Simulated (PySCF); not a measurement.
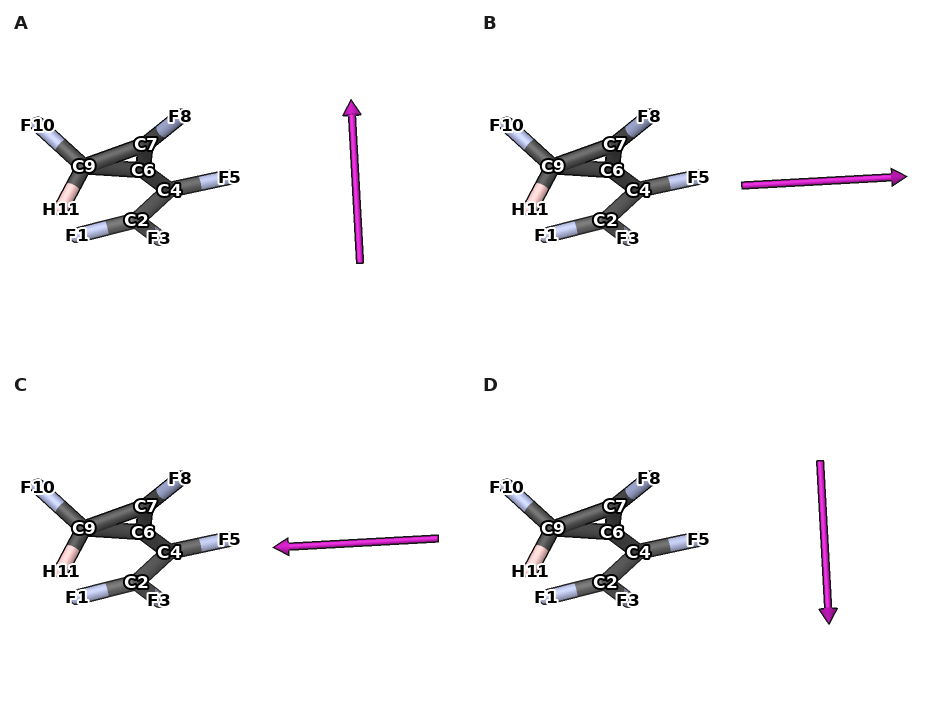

The same molecule four times, each with an arrow. Computed geometry: PBE0-D3(BJ)/def2-SVP optimisation. No frequency run is at hand to confirm it as a minimum. Level of theory: PBE0/pcSseg-1 in cyclohexane (IEF-PCM) (PySCF 2.14.0).

### Which arrow points along the dipole moment, from the negative to the positive end?

D. The dipole moment is 1.61 D; it points from the side of F10 to the side of F1, F3, H11 (the outermost atoms at the two ends).

Time and hardware: the PBE0/pcSseg-1 NMR shielding run behind this (11 atoms in its input) needed 20 s on one thread of Intel Xeon Platinum 8488C, with a peak memory of 0.88 GiB. The host was shared, so the time is rough.
